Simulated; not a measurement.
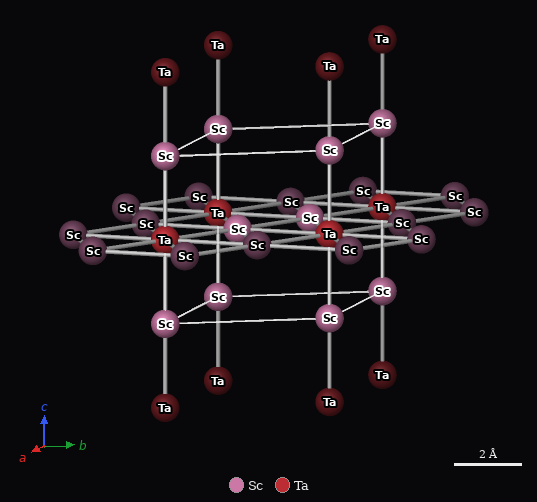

Ball-and-stick drawing of the structure, looking slightly off an axis. The lines enclose the conventional unit cell; boundary atoms appear with their images. Outside the box, the atoms bonded to those within are drawn, in fainter colours. Cell: a = 5.07 Å, b = 5.07 Å, c = 5.14 Å, α = 90.00°, β = 90.00°, γ = 120.00°.

Provenance: a random cell made by a generator, so it need not be a real form of the compound. Earlier steps of the study may have refined or changed the cell and positions. The program was used for an electronic-structure calculation on it.

### Write a short crystallographic description.

The material is Sc₃Ta. It belongs to space group P6/mmm (No. 191) and has a primitive hexagonal lattice. The cell holds 4 atoms (3 Sc, 1 Ta), Z = 1. Ta is coordinated by eight Sc at about 2.6 to 2.9 Å. Sc takes two kinds of site: 1a with two Ta in a linear arrangement at about 2.6 Å; 2d with three Sc and three Ta (about 2.9 Å to Sc, 2.9 Å to Ta). The bonds build a three-dimensional framework.

Theory: DFT PBE, scalar-relativistic, plane waves, PAW. Numerical settings: a 420 eV plane-wave basis, a 12×12×10 grid in reciprocal space, Gaussian smearing of 0.1 eV, no spin polarisation.

### What does the calculation say: metal or gapped?

A metal: bands cross the Fermi level.

### How are the electrons shared out in a Bader analysis?

Sc +0.87 to +0.94 e; Ta -2.68 e.

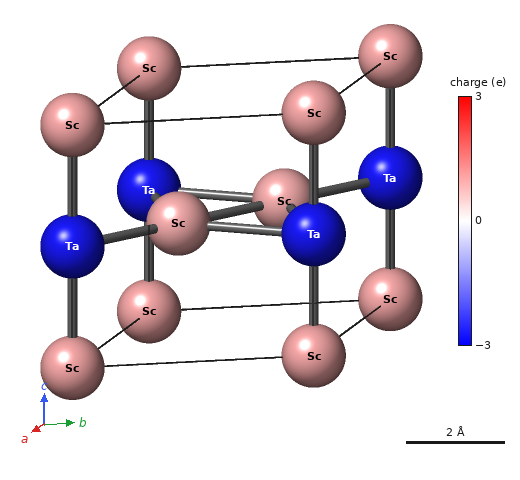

The atoms coloured by those charges. The run's cell of 4 atoms is drawn.

### Is this an equilibrium geometry for the method given?

Yes. All forces vanish to within 0.01 eV/Å. The pressure is 0.0 GPa, close to zero.

Timing: the PBE single point behind this (4 atoms in its input) took 1.7 min of wall time on one thread of Intel Xeon at 2.7 GHz, with a peak memory of 0.74 GiB. The command was `dft run input.yaml --threads 1 --pin off --max-ram 2560MiB --backend cpu --events-out ev --progress --plain --runs-dir out`. The host was shared with other jobs. The program was a development build.
